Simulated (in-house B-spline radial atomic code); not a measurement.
## Many-body perturbation calculation, with input and output: Og

Og, core [Rn] 5f14 6d10 7s2 7p6. Computed at this level: relativistic RPA (time-dependent Dirac-Hartree-Fock) and second-order many-body perturbation theory, no-pair Dirac-Coulomb, closed shell, B-spline basis (in-house B-spline radial atomic code).

## Input
```
basis_form = 2
Z = 118
core_configuration = [Rn] 5f14 6d10 7s2 7p6
rms_radius = 6.1351936736526005
mass_number = 295
speed_of_light = 137.035999084
box_radius = 45.0
lmax = 7
intervals = 66
virtual_cutoff = 348100.0
```

Hardware: 1 CPU thread, shared host.

Launched within a batch (the task file carries these settings):
```bash
python <driver script> task.json out
```

The program writes its results to a structured record and prints no log; tables and figures of this report are taken from that record.

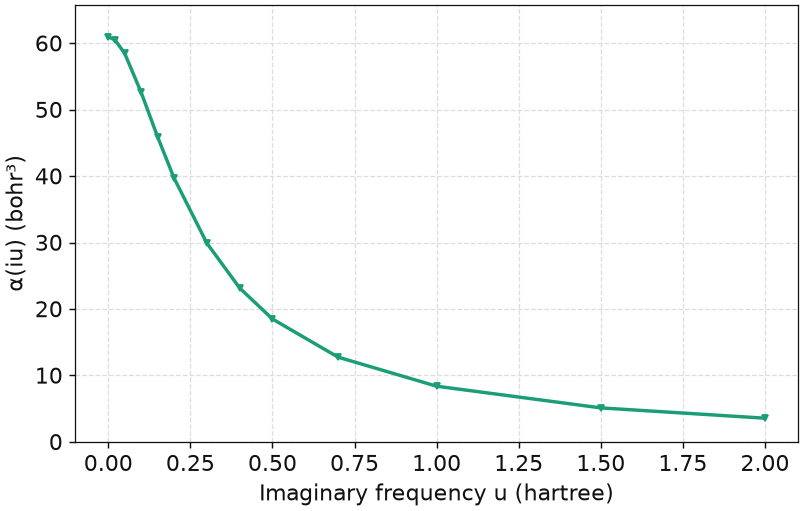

Fig. 1: Dipole polarisability at imaginary frequency of the Og atom, [Rn] 5f¹⁴ 6d¹⁰ 7s² 7p⁶. Relativistic RPA on Dirac–Hartree–Fock, no-pair Dirac–Coulomb, finite nucleus, computed with a B-spline radial code. The static dipole polarisability is 60.9 bohr³ (the recommended value is 58.0); α(iu) falls to half of it near u = 0.29 hartree. The Casimir–Polder integral gives C₆ = 866 hartree bohr⁶ for two such species.

## Key numbers

- outcome: converged
- wall time: 76 s
